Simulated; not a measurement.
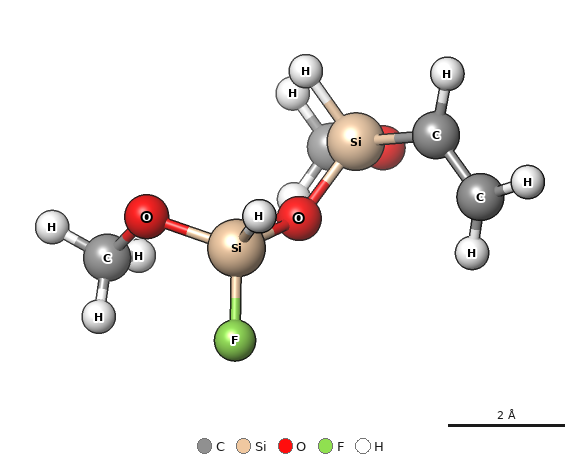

Starting structure of C4H11FO3Si2 (coarse preliminary run). A ball-and-stick model, seen from a free direction.

The start comes from a force field.

Theory: RKS PBE-D4/def2-SVP.

Input file:
```yaml
crystal:
  periodic: [false, false, false]
  atoms:
    - {symbol: C, position_ang: [-0.800700, -0.996800, -3.255500]}
    - {symbol: C, position_ang: [-1.235200, 0.094300, -2.527300]}
    - {symbol: Si, position_ang: [-1.126500, 0.256800, -0.714600]}
    - {symbol: O, position_ang: [-2.253100, -0.549300, 0.059500]}
    - {symbol: C, position_ang: [-2.422800, -0.474600, 1.456500]}
    - {symbol: O, position_ang: [0.357800, -0.271900, -0.137900]}
    - {symbol: Si, position_ang: [1.958300, 0.197100, -0.176900]}
    - {symbol: F, position_ang: [2.900000, -1.083200, -0.034900]}
    - {symbol: O, position_ang: [2.260400, 1.225200, 1.136900]}
    - {symbol: C, position_ang: [2.422600, 0.629600, 2.401600]}
    - {symbol: H, position_ang: [-0.992400, -0.945300, -4.324400]}
    - {symbol: H, position_ang: [-0.387500, -1.835400, -2.812600]}
    - {symbol: H, position_ang: [-1.728000, 0.987900, -3.020300]}
    - {symbol: H, position_ang: [-1.249700, 1.699500, -0.336100]}
    - {symbol: H, position_ang: [-1.545200, -0.913400, 1.967900]}
    - {symbol: H, position_ang: [-3.293300, -1.008200, 1.811300]}
    - {symbol: H, position_ang: [-2.556900, 0.598400, 1.796800]}
    - {symbol: H, position_ang: [2.227300, 0.894700, -1.443500]}
    - {symbol: H, position_ang: [1.518500, 0.089000, 2.705100]}
    - {symbol: H, position_ang: [2.562900, 1.455400, 3.107300]}
    - {symbol: H, position_ang: [3.258800, -0.038800, 2.388100]}
basis:
  gaussian: {orbitals: def2-SVP}
hamiltonian: {xc: pbe, dispersion: d4}
relax: {f_tol: 0.03, max_steps: 200}
```

> Where does the relaxation end?

The largest move after the best rigid fit is that of H20, 2.82 Å. By element the largest moves are H 2.82 Å, F 2.16 Å, C 1.99 Å, O 1.78 Å, Si 1.24 Å. Among the contacts that change: Si3–O4 1.587 → 1.678 Å, C1–H12 1.034 → 1.104 Å, Si7–F8 1.596 → 1.641 Å, C10–H21 1.071 → 1.112 Å. Bond angles that change, for instance: Si7–O9–C10 117.4° → 126.0°, C2–Si3–O4 113.4° → 106.3°, C2–C1–H11 115.2° → 121.8°. Among other motions, groups turn about Si3–O6 by about 150°, O6–Si7 by about 115°, C2–Si3 by about 40°. The energy falls by 0.821 eV in 55 accepted moves (60 points after the start). The largest force component goes from 4.1 to 0.011 eV/Å. The line search rejected the trial steps at points 2, 26, 27, 40, 56 of the run, counted from 0. The forces were under the threshold at step 28 (counted from 0), but the run went on from there. The run took about 150 s of wall time on a shared GPU.

The structure at the end:

```xyz
21

C     0.1502   -1.1690   -2.6320
C    -1.0180   -0.9543   -1.9925
Si   -1.2852    0.4589   -0.8110
O    -1.6508   -0.2321    0.6737
C    -1.9217    0.5308    1.8393
O     0.1074    1.3956   -0.6965
Si    1.6250    1.3874   -0.0364
F     2.6248    0.7370   -1.1638
O     1.7329    0.4965    1.3536
C     1.6148   -0.9205    1.4523
H     0.2862   -2.0168   -3.3265
H     1.0261   -0.5133   -2.4855
H    -1.8598   -1.6479   -2.1776
H    -2.3817    1.4045   -1.2067
H    -0.9832    0.9222    2.2914
H    -2.4198   -0.1233    2.5841
H    -2.5973    1.3932    1.6332
H     2.0598    2.7701    0.2730
H     0.5587   -1.2438    1.3283
H     1.9682   -1.2279    2.4571
H     2.2385   -1.4362    0.6896
```

After the run, drawn alike:

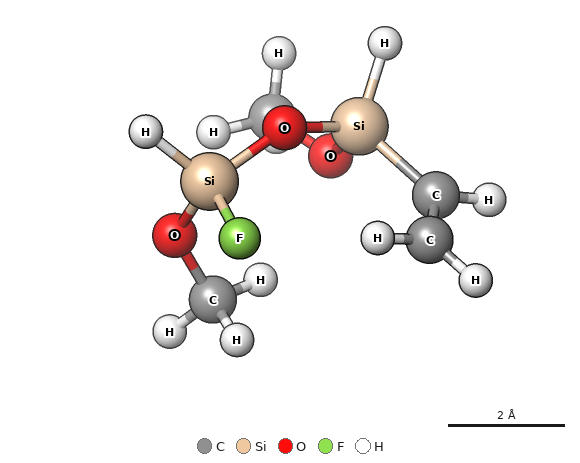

Hardware: one NVIDIA H100 GPU, with 4 threads (processor not recorded). The GPU was shared with other jobs. The program was a development build.
